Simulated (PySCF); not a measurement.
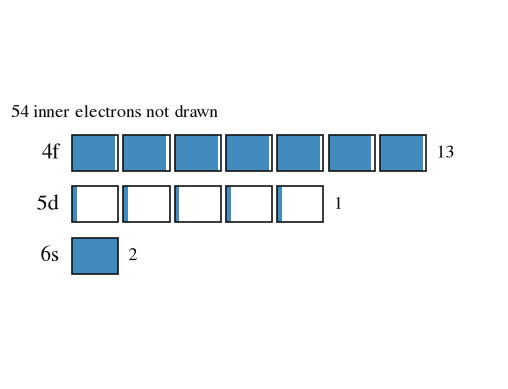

**Figure 1.** The outer shells of the nominal configuration: a box for each of the 2l + 1 orbitals, shaded by the share of the shell that is filled, with the electron count at the right.

**Run report: Yb, atomic calculation**

Yb, configuration 1s2 2s2 2p6 3s2 3p6 3d10 4s2 4p6 4d10 4f13 5s2 5p6 5d1 6s2, multiplicity 3. Computed at this level: unrestricted M06-2X, x2c-TZVPPall, spin-free X2C-1e, Gaussian nucleus (PySCF).

## Input
```python
from pyscf import gto, scf, dft, mp, cc
import basis_set_exchange as bse
mol = gto.M(atom="Yb 0 0 0", charge=0, spin=2, symmetry="D2h",
            basis=gto.basis.parse(bse.get_basis("x2c-TZVPPall", elements=["Yb"], fmt="nwchem")),
            nucmod="G")
mf = dft.UKS(mol, xc="M062X").sfx2c1e()
mf.irrep_nelec = {'Ag': (11, 10), 'B1g': (2, 2), 'B2g': (2, 2), 'B3g': (2, 2), 'Au': (1, 1), 'B1u': (6, 5), 'B2u': (6, 6), 'B3u': (6, 6)}
mf.kernel()
```

The script is an equivalent of what the driver set up; the driver started from orbitals of its own, so the log can be shorter than this script's would be, and it computed the properties (radii, ⟨L²⟩, response) afterwards. It held the occupations shell by shell, which the script's counts by irreducible representation don't always enforce.

Hardware: 1 CPU thread, shared host.

## The program's output (extracts)
```
damping factor = 0
level_shift factor = 0
DIIS = <class 'pyscf.scf.diis.CDIIS'>
diis_start_cycle = 1
diis_space = 10
diis_damp = 0
SCF conv_tol = 1e-09
SCF conv_tol_grad = None
number electrons alpha = 36  beta = 34
XC functionals = M062X
    Y. Zhao and D. G. Truhlar.,  Theor. Chem. Acc. 120, 215 (2008)
    Y. Zhao and D. G. Truhlar.,  Theor. Chem. Acc. 120, 215 (2008)
cycle= 1 E= -14060.902970637  delta_E= -0.0359  |g|= 0.252  |ddm|= 0.521
cycle= 2 E= -14060.8953522107  delta_E= 0.00762  |g|= 0.423  |ddm|= 0.212
cycle= 3 E= -14060.9077658925  delta_E= -0.0124  |g|= 0.00913  |ddm|= 0.109
cycle= 4 E= -14060.9078247433  delta_E= -5.89e-05  |g|= 0.00197  |ddm|= 0.0271
cycle= 5 E= -14060.9078363668  delta_E= -1.16e-05  |g|= 0.00116  |ddm|= 0.0122
cycle= 6 E= -14060.9078383653  delta_E= -2e-06  |g|= 0.000437  |ddm|= 0.00569
cycle= 7 E= -14060.9078386745  delta_E= -3.09e-07  |g|= 7.45e-05  |ddm|= 0.0029
cycle= 8 E= -14060.9078386832  delta_E= -8.69e-09  |g|= 5.32e-06  |ddm|= 0.000552
cycle= 9 E= -14060.9078386832  delta_E= -7.09e-11  |g|= 6.57e-07  |ddm|= 5.48e-05
converged SCF energy = -14060.9078386832  <S^2> = 2.0021426  2S+1 = 3.001428
```

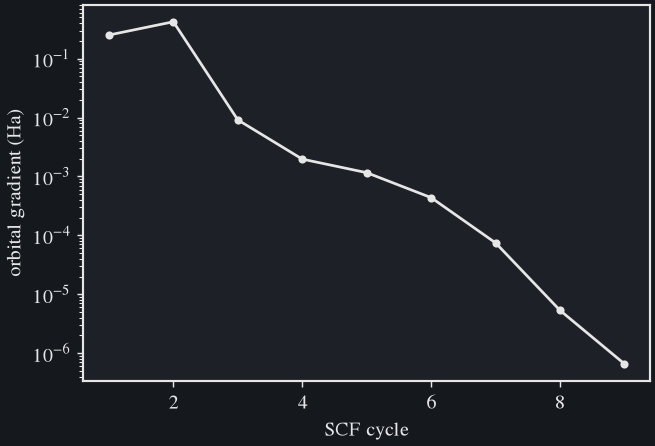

**Figure 2.** Convergence: orbital gradient against the SCF cycle. The residual falls almost steadily, with no more than small rises or pauses. It goes from 0.25 to 6.6×10⁻⁷ in 9 steps.

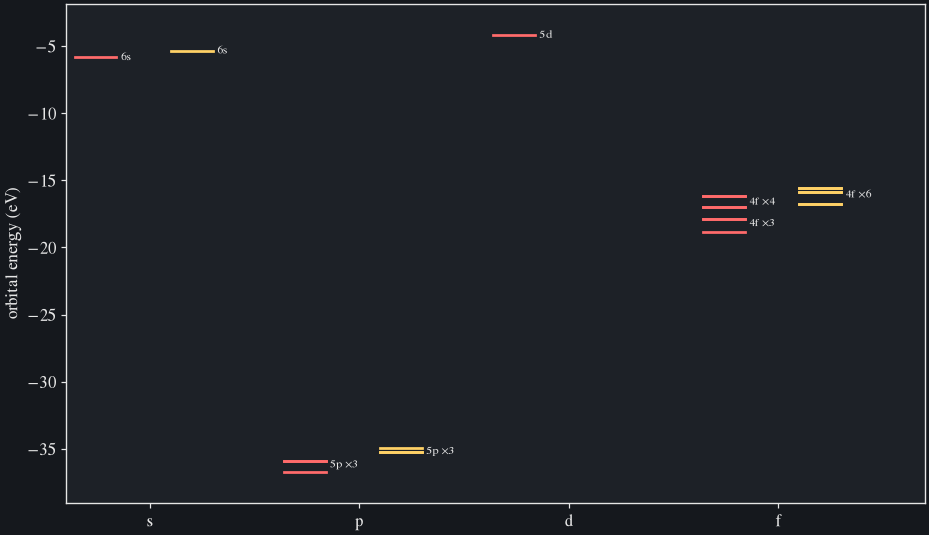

**Figure 3.** Orbital energies of the mean field, from the top down to −36.7 eV, by angular momentum, α spin at the left of each column and β at the right; ×n counts the orbitals under one label. The highest filled orbital is 5d α at −4.17 eV, the lowest empty one p α at −0.470 eV.

## Results in brief

| quantity | value |
| --- | --- |
| outcome | converged |
| total energy | −14060.9078 hartree |
| ⟨S²⟩ | 2.002 |
| ⟨L²⟩ | 18.04 |
| SCF iterations | 9 |
| CPU time | 19 s (integrals apart) |

## Remarks

This is not the ground configuration of the species. ⟨L²⟩ departs from that of the intended term, so the determinant mixes terms.
